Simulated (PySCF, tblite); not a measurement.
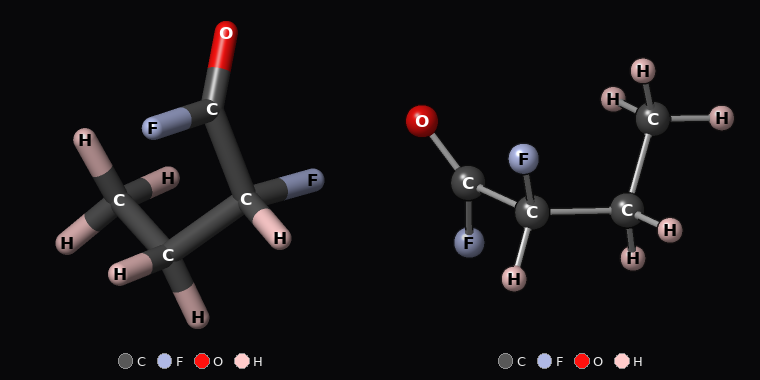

Both panels show the same species.

Computed geometry: GFN2-xTB optimisation. A GFN2-xTB frequency run at this geometry shows a minimum.

Description:

It has 13 atoms: 4 carbon, 6 hydrogen, 2 fluorine and 1 oxygen (C₄H₆F₂O). As SMILES it reads `CC[C@@H](F)C(=O)F`. It has no ring. Among its groups: C–F bond. The point group is C1. Coordination: 3 C tetrahedral; 1 C trigonal planar.

The parts below concern this one geometry. Atoms keep their numbers from picture to picture.

**Dipole moment**

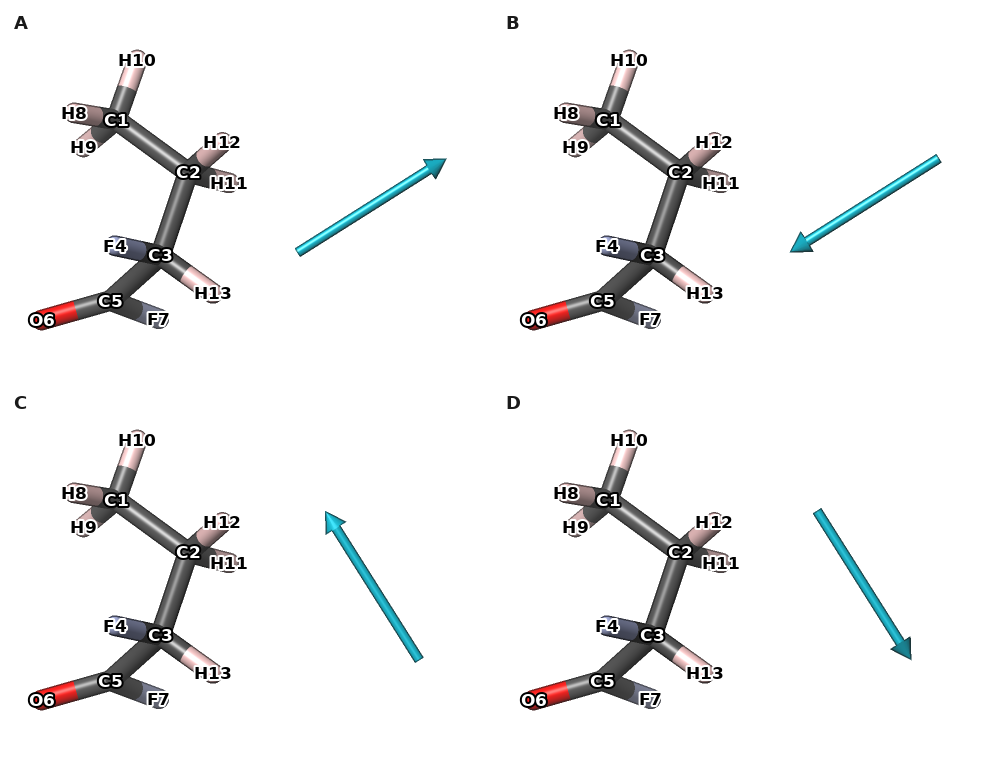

The same molecule four times, each with an arrow. A GFN2-xTB frequency run at this geometry shows a minimum. Properties computed with PBE0/pcSseg-1, gas phase (PySCF 2.14.0).

Question: Which arrow points along the dipole moment, from the negative to the positive end?

Answer: A. The dipole moment is 3.11 D; it points from the side of O6 to the side of H12 (the outermost atoms at the two ends).

**NMR shielding**

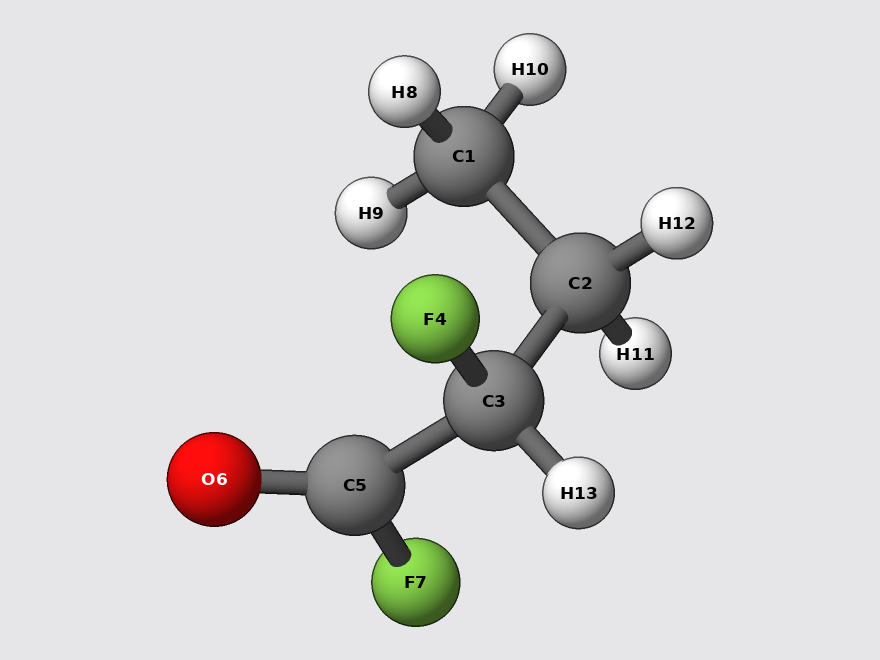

A GFN2-xTB frequency run at this geometry shows a minimum. Properties computed with GIAO PBE0/pcSseg-1 NMR shielding, non-relativistic, gas phase (PySCF 2.14.0). Principal shieldings σ11 ≤ σ22 ≤ σ33, span Ω = σ33 − σ11, skew κ = 3(σiso − σ22)/Ω.

Give the shielding tensors of the O atoms.

```
atom     σ11     σ22    σ33    σiso      Ω     κ
  O6  −424.4  −227.8  274.0  −126.1  698.3  0.44
```

Shieldings and span in ppm.

**Quadrupole coupling**

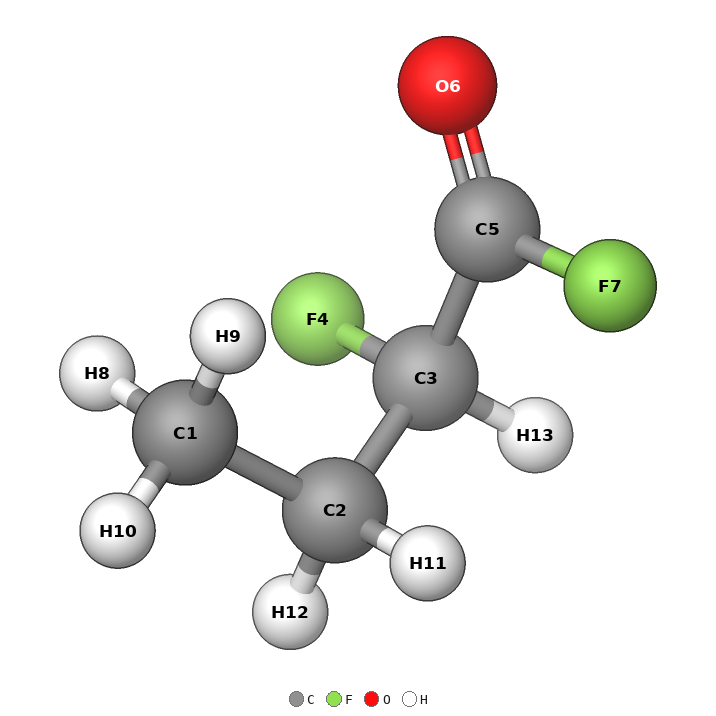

A GFN2-xTB frequency run at this geometry shows a minimum. Electric field gradients from the ground-state density, PBE0/pcSseg-1 (PySCF 2.14.0), non-relativistic apart from any core potentials.

Give the largest field-gradient component, the quadrupole coupling constant and the asymmetry for 17O at O6 (Q = −25.6 mb).

| atom | V_zz (a.u.) | e²qQ/h (MHz) | η |
| --- | --- | --- | --- |
| O6 | −1.573 | 9.46 | 0.50 |

Time and hardware: one of the runs behind this, the PBE0/pcSseg-1 NMR shielding run (13 atoms in its input), took 16 s of wall time on one thread (processor not recorded).
